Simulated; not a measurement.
# Run report: CH₄AlClF, geometry relaxation

CH₄AlClF, multiplicity 2, computed with UKS PBE0-D4/cc-pVDZ.

The input holds or restrains some coordinates. It belongs to a series of runs on one base structure; here: pulled along the bonds that form and break, towards end B.

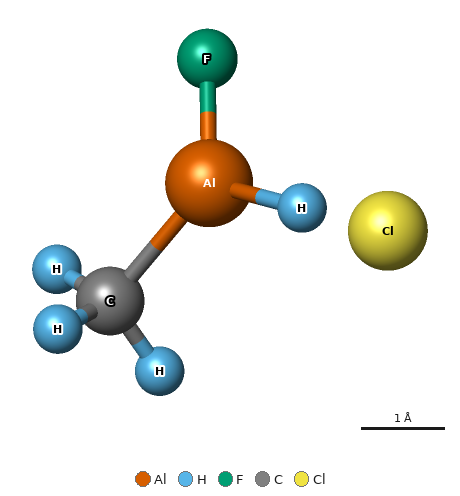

**Figure 1.** The starting structure (ball-and-stick view, seen at a tilt). Sticks mark near contacts. Bond lengths as drawn: Al–C 1.97 Å, Al–F 1.69 Å, Al–H 1.81 Å and C–H 1.11 Å.

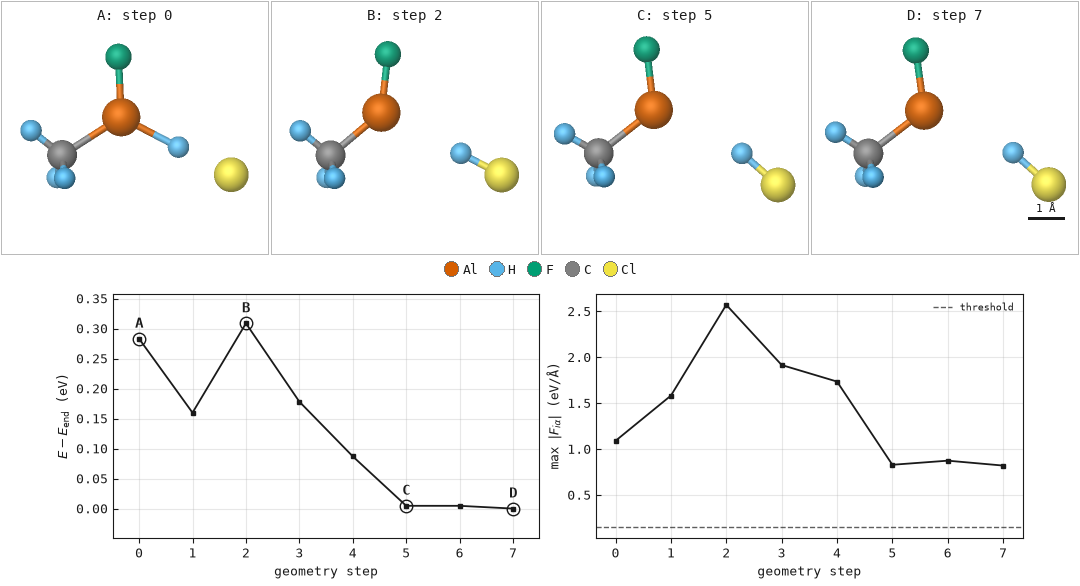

**Figure 2.** Frames of the restrained relaxation (ball-and-stick view, seen on its broad side) above the curves, on which the letters mark them (the first geometry is step 0 here and step 1 in the log).

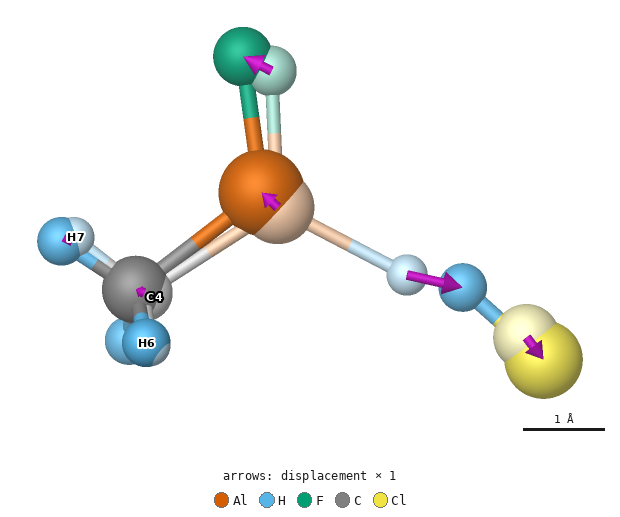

**Figure 3.** Start (faint) and end (solid) with the displacements as pink arrows, at true length (ball-and-stick view, seen on its broad side). The two geometries are laid on each other by the best rigid fit. The largest move after the best rigid fit is that of H2, 0.71 Å. Largest moves by element: H 0.71 Å, F 0.40 Å, Cl 0.35 Å, Al 0.27 Å, C 0.11 Å. Distances before and after: Al1–H2 1.810 → 2.756 Å, H2–Cl8 1.670 → 1.341 Å, C4–H5 1.110 → 1.101 Å, Al1–F3 1.690 → 1.698 Å. After 7 geometry steps the energy has fallen by 0.283 eV. The largest force component goes from 1.1 to 0.82 eV/Å. (Atoms are counted from 1 in the order of the input.)

The input that produced these results follows, with the program's output.

Input:
```yaml
crystal:
  periodic: [false, false, false]
  atoms:
    - { symbol: Al, position_ang: [0.0, 0.0, 0.0] }
    - { symbol: H, position_ang: [0.0, 0.0, 1.81] }
    - { symbol: F, position_ang: [1.4635, 0.0, -0.845] }
    - { symbol: C, position_ang: [-1.706, 0.0, -0.985] }
    - { symbol: H, position_ang: [-2.2662, -0.9305, -0.7558] }
    - { symbol: H, position_ang: [-2.3102, 0.8797, -0.6796] }
    - { symbol: H, position_ang: [-1.5043, 0.0508, -2.0753] }
    - { symbol: Cl, position_ang: [0.0, 0.0, 3.48] }
magnetization:
  spin_polarized: true
  initial_magnetization: 1
basis:
  gaussian: { orbitals: cc-pVDZ }
hamiltonian:
  xc: pbe0
  dispersion: d4
relax:
  f_tol: 0.15
  max_steps: 25
  restrain:
    - { distance: [1, 7], at: 1.37, k: 30.0 }
    - { distance: [0, 1], at: 2.76, k: 30.0 }
```

Run as:
```bash
dft run input.yaml --threads 2 --pin off --max-ram 3072MiB --backend cpu --events-out ev --progress --plain --runs-dir out
```

The program's output:
```
The last accepted step is kept in [file] (removed where the run ends without a failure and the disk answers)
Engine: dft, aarch64-unknown-linux-gnu
Functional definition: PBE0
  parameter a = 0.25
  parameter kappa = 0.804
  parameter beta = 0.06672455060314922
  exchange = (1 - a)*pbe_x(kappa = kappa, mu = beta*pi^2/3) + a*exact_x
  correlation = pbe_c(beta = beta)
912 factors; integrals over basis functions are off by at most 6.6e-4 eV
mean field evaluation 1: about -22922.2463 eV, gradient 3.8e1 eV
mean field evaluation 2: about -22915.7589 eV, gradient 5.4e1 eV
mean field evaluation 4: about -22928.3959 eV, gradient 2.4e0 eV
mean field evaluation 8: about -22928.4476 eV, gradient 6.2e-2 eV
mean field evaluation 16: about -22928.4476 eV, gradient 1.6e-5 eV
mean field -22928.44760958 eV, -842.6049081922 hartree, gradient 1.6e-5 eV, S^2 0.756081; 0 other end points of the search recorded, 0 dependent functions left out
the calculation of the forces begins
reference -22928.44764201 eV, -842.6049093838 hartree; 25, 24 occupied and 59, 60 virtual orbitals, 912 factors
relax step   1: F+E_penalty+E_count = -22928.54887537 eV  Δ(F+E_penalty+E_count) = +0.000e0 eV  max|allowed force component| = 1.090e0 eV/Å  E_restraint = 14.88750000 eV  max|allowed force component, restraints' pulls added| = 3.838e1 eV/Å  Δτ_max = 0.0000 Å  (30 SCF iters, accepted)
  distance H 1 - Cl 7 = 1.6700 Å
  distance Al 0 - H 1 = 1.8100 Å
these checks for a lower state are left out or cut short: starts, cluster_reference, orbital_swaps, neighbouring_geometries, increment
912 factors; integrals over basis functions are off by at most 9.7e-4 eV
mean field -22928.56352657 eV, -842.6091680630 hartree, gradient 1.6e-5 eV, S^2 0.753548; 0 other end points of the search recorded, 0 dependent functions left out
the calculation of the forces begins
reference -22928.56355926 eV, -842.6091692643 hartree; 25, 24 occupied and 59, 60 virtual orbitals, 912 factors
relax step   2: F+E_penalty+E_count = -22928.67207116 eV  Δ(F+E_penalty+E_count) = -1.232e-1 eV  max|allowed force component| = 1.582e0 eV/Å  E_restraint = 5.59157573 eV  max|allowed force component, restraints' pulls added| = 2.189e1 eV/Å  Δτ_max = 0.1949 Å  (36 SCF iters, accepted)
  distance H 1 - Cl 7 = 1.4586 Å
  distance Al 0 - H 1 = 2.1559 Å
these checks for a lower state are left out or cut short: starts, cluster_reference, orbital_swaps, neighbouring_geometries, increment
914 factors; integrals over basis functions are off by at most 3.8e-4 eV
mean field evaluation 32: about -22928.4173 eV, gradient 1.9e-5 eV
mean field -22928.41733538 eV, -842.6037956356 hartree, gradient 1.9e-5 eV, S^2 0.752283; 0 other end points of the search recorded, 0 dependent functions left out
the calculation of the forces begins
reference -22928.41736859 eV, -842.6037968562 hartree; 25, 24 occupied and 59, 60 virtual orbitals, 914 factors
relax step   3: F+E_penalty+E_count = -22928.52326055 eV  Δ(F+E_penalty+E_count) = +1.488e-1 eV  max|allowed force component| = 2.571e0 eV/Å  E_restraint = 1.06683794 eV  max|allowed force component, restraints' pulls added| = 5.120e0 eV/Å  Δτ_max = 0.1946 Å  (30 SCF iters, accepted)
  distance H 1 - Cl 7 = 1.2965 Å
  distance Al 0 - H 1 = 2.5036 Å
these checks for a lower state are left out or cut short: starts, cluster_reference, orbital_swaps, neighbouring_geometries, increment
913 factors; integrals over basis functions are off by at most 1.4e-3 eV
mean field -22928.55325253 eV, -842.6087904988 hartree, gradient 1.2e-5 eV, S^2 0.752280; 0 other end points of the search recorded, 0 dependent functions left out
the calculation of the forces begins
reference -22928.55328606 eV, -842.6087917310 hartree; 25, 24 occupied and 59, 60 virtual orbitals, 913 factors
relax step   4: F+E_penalty+E_count = -22928.65376206 eV  Δ(F+E_penalty+E_count) = -1.305e-1 eV  max|allowed force component| = 1.915e0 eV/Å  E_restraint = 0.04736349 eV  max|allowed force component, restraints' pulls added| = 1.047e0 eV/Å  Δτ_max = 0.1948 Å  (31 SCF iters, accepted)
  distance H 1 - Cl 7 = 1.3405 Å
  distance Al 0 - H 1 = 2.7122 Å
these checks for a lower state are left out or cut short: starts, cluster_reference, orbital_swaps, neighbouring_geometries, increment
912 factors; integrals over basis functions are off by at most 1.2e-3 eV
mean field -22928.64589133 eV, -842.6121949121 hartree, gradient 2.5e-5 eV, S^2 0.752454; 0 other end points of the search recorded, 0 dependent functions left out
the calculation of the forces begins
reference -22928.64592496 eV, -842.6121961479 hartree; 25, 24 occupied and 59, 60 virtual orbitals, 912 factors
relax step   5: F+E_penalty+E_count = -22928.74488365 eV  Δ(F+E_penalty+E_count) = -9.112e-2 eV  max|allowed force component| = 1.735e0 eV/Å  E_restraint = 0.00638747 eV  max|allowed force component, restraints' pulls added| = 2.330e0 eV/Å  Δτ_max = 0.1934 Å  (32 SCF iters, accepted)
  distance H 1 - Cl 7 = 1.3906 Å
  distance Al 0 - H 1 = 2.7586 Å
these checks for a lower state are left out or cut short: starts, cluster_reference, orbital_swaps, neighbouring_geometries, increment
912 factors; integrals over basis functions are off by at most 1.4e-3 eV
mean field -22928.72763015 eV, -842.6151987582 hartree, gradient 2.6e-5 eV, S^2 0.752586; 0 other end points of the search recorded, 0 dependent functions left out
the calculation of the forces begins
reference -22928.72766366 eV, -842.6151999898 hartree; 25, 24 occupied and 59, 60 virtual orbitals, 912 factors
relax step   6: F+E_penalty+E_count = -22928.82721886 eV  Δ(F+E_penalty+E_count) = -8.234e-2 eV  max|allowed force component| = 8.288e-1 eV/Å  E_restraint = 0.01268219 eV  max|allowed force component, restraints' pulls added| = 1.808e-1 eV/Å  Δτ_max = 0.0813 Å  (30 SCF iters, accepted)
  distance H 1 - Cl 7 = 1.3417 Å
  distance Al 0 - H 1 = 2.7535 Å
these checks for a lower state are left out or cut short: starts, cluster_reference, orbital_swaps, neighbouring_geometries, increment
912 factors; integrals over basis functions are off by at most 1.4e-3 eV
mean field -22928.72724617 eV, -842.6151846470 hartree, gradient 2.6e-5 eV, S^2 0.752678; 0 other end points of the search recorded, 0 dependent functions left out
the calculation of the forces begins
reference -22928.72727966 eV, -842.6151858779 hartree; 25, 24 occupied and 59, 60 virtual orbitals, 912 factors
relax step   7: F+E_penalty+E_count = -22928.82724573 eV  Δ(F+E_penalty+E_count) = -2.687e-5 eV  max|allowed force component| = 8.735e-1 eV/Å  E_restraint = 0.00973391 eV  max|allowed force component, restraints' pulls added| = 1.518e-1 eV/Å  Δτ_max = 0.0881 Å  (31 SCF iters, accepted)
  distance H 1 - Cl 7 = 1.3445 Å
  distance Al 0 - H 1 = 2.7606 Å
these checks for a lower state are left out or cut short: starts, cluster_reference, orbital_swaps, neighbouring_geometries, increment
912 factors; integrals over basis functions are off by at most 1.4e-3 eV
mean field evaluation 64: about -22928.7323 eV, gradient 7.7e-5 eV
mean field -22928.73225260 eV, -842.6153686301 hartree, gradient 2.2e-5 eV, S^2 0.752729; 0 other end points of the search recorded, 0 dependent functions left out
the calculation of the forces begins
reference -22928.73228612 eV, -842.6153698619 hartree; 25, 24 occupied and 59, 60 virtual orbitals, 912 factors
relax step   8: F+E_penalty+E_count = -22928.83184879 eV  Δ(F+E_penalty+E_count) = -4.603e-3 eV  max|allowed force component| = 8.202e-1 eV/Å  E_restraint = 0.01270557 eV  max|allowed force component, restraints' pulls added| = 7.076e-2 eV/Å  Δτ_max = 0.0637 Å  (30 SCF iters, accepted)
  distance H 1 - Cl 7 = 1.3411 Å
  distance Al 0 - H 1 = 2.7562 Å
912 factors; integrals over basis functions are off by at most 1.4e-3 eV
mean field -22928.73225260 eV, -842.6153686301 hartree, gradient 2.2e-5 eV, S^2 0.752729; 1 other end points of the search recorded, 0 dependent functions left out
the calculation of the forces begins
reference -22928.73228612 eV, -842.6153698619 hartree; 25, 24 occupied and 59, 60 virtual orbitals, 912 factors
Total energy: -22928.83188231 eV, -842.6190299544 hartree
Atom 0 at     0.071476     0.000819    -0.258673 Å, force    -0.001230     0.000804     0.125610 eV/Å
Atom 1 at     0.178022     0.001231     2.495514 Å, force    -0.210046    -0.000479     0.705231 eV/Å
Atom 2 at     1.459767    -0.004224    -1.236815 Å, force    -0.007942    -0.000685    -0.005502 eV/Å
Atom 3 at    -1.715108     0.001947    -1.097694 Å, force     0.070756     0.000274     0.008962 eV/Å
Atom 4 at    -2.253973    -0.917094    -0.819198 Å, force    -0.026925    -0.017635    -0.000417 eV/Å
Atom 5 at    -2.297985     0.863001    -0.736467 Å, force    -0.029331     0.016308     0.001343 eV/Å
Atom 6 at    -1.612546     0.053669    -2.192564 Å, force    -0.004953     0.000957    -0.015013 eV/Å
Atom 7 at    -0.152853     0.000651     3.795196 Å, force     0.209670     0.000457    -0.820214 eV/Å
Dipole moment:    -0.385082     0.001031    -0.334327 e Å
```

Trajectory as extended XYZ (Å, eV, eV/Å), 8 frames, from step=1 to step=8:
```
8
Properties=species:S:1:pos:R:3:forces:R:3 step=1 energy=-22928.54888
Al    0.0000    0.0000    0.0000   -0.2999  -0.0015  -0.0420
H     0.0000    0.0000    1.8100    0.1355  -0.0006   0.8756
F     1.4635    0.0000   -0.8450    0.0342  -0.0006   0.1212
C    -1.7060    0.0000   -0.9850    0.0707   0.0227  -0.0559
H    -2.2662   -0.9305   -0.7558    0.0675   0.2933  -0.0419
H    -2.3102    0.8797   -0.6796    0.0791  -0.2935  -0.0653
H    -1.5043    0.0508   -2.0753   -0.0596  -0.0200   0.2981
Cl    0.0000    0.0000    3.4800   -0.0275   0.0001  -1.0898
8
Properties=species:S:1:pos:R:3:forces:R:3 step=2 energy=-22928.67207
Al   -0.0116    0.0000   -0.1510   -0.2167  -0.0012   1.5820
H     0.0012    0.0000    2.0049    0.0850  -0.0004   1.1129
F     1.4859    0.0000   -0.8603    0.8831  -0.0011  -0.6512
C    -1.7156    0.0001   -0.9955   -0.5106   0.0133  -0.5179
H    -2.2663   -0.9289   -0.7561    0.0347   0.1939  -0.0651
H    -2.3102    0.8781   -0.6799    0.0566  -0.1966  -0.0725
H    -1.5064    0.0507   -2.0762   -0.2967  -0.0081  -0.1072
Cl   -0.0002    0.0000    3.4635   -0.0354   0.0001  -1.2810
8
Properties=species:S:1:pos:R:3:forces:R:3 step=3 energy=-22928.52326
Al   -0.0147    0.0000   -0.3041    0.0310  -0.0007   2.5705
H     0.0077    0.0000    2.1994    0.0687  -0.0003  -0.9020
F     1.5189   -0.0001   -0.8911    1.4017  -0.0017  -1.0962
C    -1.7333    0.0003   -1.0182   -0.9110   0.0037  -0.7778
H    -2.2676   -0.9275   -0.7591   -0.0148   0.0649  -0.0971
H    -2.3106    0.8765   -0.6827    0.0168  -0.0704  -0.0866
H    -1.5219    0.0508   -2.0907   -0.5540   0.0043  -0.5166
Cl   -0.0016    0.0000    3.4959   -0.0384   0.0001   0.9058
8
Properties=species:S:1:pos:R:3:forces:R:3 step=4 energy=-22928.65376
Al    0.0228    0.0001   -0.3617    0.1274  -0.0006   1.9153
H     0.0264   -0.0001    2.3505    0.0344  -0.0002   0.4969
F     1.5595   -0.0004   -1.0039    0.6575  -0.0013  -0.7612
C    -1.7395    0.0006   -1.0719   -0.3884   0.0106  -0.7496
H    -2.2676   -0.9215   -0.7845   -0.0091   0.0003  -0.0565
H    -2.3063    0.8704   -0.7059    0.0113  -0.0042  -0.0469
H    -1.6083    0.0509   -2.1639   -0.4249  -0.0048  -0.1636
Cl   -0.0102    0.0000    3.6905   -0.0082   0.0001  -0.6344
8
Properties=species:S:1:pos:R:3:forces:R:3 step=5 energy=-22928.74488
Al    0.0665    0.0011   -0.3107    0.3144  -0.0017   0.4846
H     0.1936   -0.0015    2.4450   -0.5008   0.0036   1.5522
F     1.5376   -0.0012   -1.1627   -0.1536  -0.0001  -0.0928
C    -1.7200    0.0013   -1.0975   -0.0795   0.0149  -0.4854
H    -2.2482   -0.9154   -0.7927   -0.0374  -0.0235   0.0299
H    -2.2838    0.8648   -0.7126   -0.0416   0.0187   0.0297
H    -1.6897    0.0502   -2.2043    0.0092  -0.0087   0.2167
Cl   -0.1791    0.0008    3.7847    0.4893  -0.0032  -1.7350
8
Properties=species:S:1:pos:R:3:forces:R:3 step=6 energy=-22928.82722
Al    0.0856    0.0010   -0.2778    0.1851  -0.0008   0.0773
H     0.1462   -0.0010    2.4750   -0.1931   0.0014   0.7112
F     1.4957   -0.0019   -1.2323   -0.1282   0.0000   0.0509
C    -1.7030    0.0016   -1.0942   -0.0787   0.0065  -0.1267
H    -2.2355   -0.9144   -0.7925   -0.0334  -0.0128   0.0259
H    -2.2729    0.8632   -0.7122   -0.0397   0.0079   0.0239
H    -1.6694    0.0507   -2.1956    0.0901  -0.0009   0.0664
Cl   -0.1699    0.0007    3.7789    0.1981  -0.0011  -0.8288
8
Properties=species:S:1:pos:R:3:forces:R:3 step=7 energy=-22928.82725
Al    0.0764    0.0010   -0.2599    0.0707   0.0008   0.0853
H     0.2317    0.0003    2.4963   -0.3282   0.0000   0.7599
F     1.4675   -0.0029   -1.2381   -0.0580  -0.0005   0.0228
C    -1.7113    0.0019   -1.0923   -0.0459   0.0036  -0.0116
H    -2.2534   -0.9147   -0.8063    0.0105   0.0073  -0.0085
H    -2.2953    0.8625   -0.7264    0.0119  -0.0102  -0.0103
H    -1.6291    0.0517   -2.1904    0.0237  -0.0012   0.0360
Cl   -0.2096    0.0002    3.7663    0.3154   0.0001  -0.8735
8
Properties=species:S:1:pos:R:3:forces:R:3 step=8 energy=-22928.83185
Al    0.0715    0.0008   -0.2587   -0.0012   0.0008   0.1256
H     0.1780    0.0012    2.4955   -0.2100  -0.0005   0.7052
F     1.4598   -0.0042   -1.2368   -0.0079  -0.0007  -0.0055
C    -1.7151    0.0019   -1.0977    0.0708   0.0003   0.0090
H    -2.2540   -0.9171   -0.8192   -0.0269  -0.0176  -0.0004
H    -2.2980    0.8630   -0.7365   -0.0293   0.0163   0.0013
H    -1.6125    0.0537   -2.1926   -0.0050   0.0010  -0.0150
Cl   -0.1529    0.0007    3.7952    0.2097   0.0005  -0.8202
```

Results in brief:

- outcome: converged under the restraints of the input
- total energy: −22928.8319 eV
- mean-field energy: −22928.7323 eV
- ⟨S²⟩: 0.753
- largest force (length of the vector) at the end, held atoms and coordinates included: 0.847 eV/Å
- hardware: 2 threads of Arm Neoverse V2, 24 GiB of memory available, shared host
- wall time: 24 s (CPU time 47 s)
- peak memory: 0.23 GiB
